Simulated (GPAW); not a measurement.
# Electron bands of MoSe₂

A single layer of MoSe₂ with a hexagonal cell, 3.3 Å from its lowest to its highest nuclei, a = 3.242 Å in the plane. These bands were calculated in GPAW with the LDA functional (a plane-wave cutoff of 450 eV). Dots are the computed points. Zero is the top of the valence band.

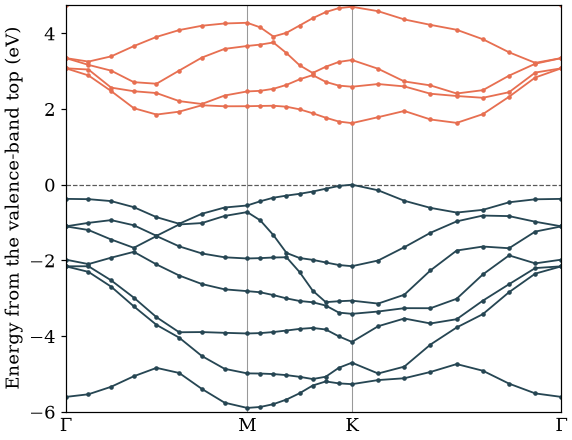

Both band edges lie at K on this path. The gap is 1.63 eV and direct on this path, to within 0.01 eV. Another minimum, between K and Γ (about 50 % of the way from K), lies only 7 meV higher. The uppermost set of filled bands, seven in number, spans 5.9 eV on these lines. LDA as a rule gives too small a gap, so the measured one is probably larger. The run leaves out spin–orbit coupling, which splits some of these bands by up to a few tenths of an eV.

| point | highest filled (eV) | lowest empty (eV) | difference (eV) |
| --- | --- | --- | --- |
| Γ | −0.38 | 3.08 | 3.45 |
| M | −0.55 | 2.07 | 2.62 |
| K | 0.00 | 1.63 | 1.63 |

Measured cost of this study's runs, whether or not they are used above (GPAW, LDA, MoSe2, 3 atoms, cutoff 450 eV), all on 4 MPI ranks of Arm Neoverse V1, shared host:

| run | k-mesh | wall time |
| --- | --- | --- |
| SCF | 12×12×1 | 7.5 s |
| bands | – | 8.1 s |

Each time is that of one step. Some steps read the files of earlier runs, which need not all be listed here.
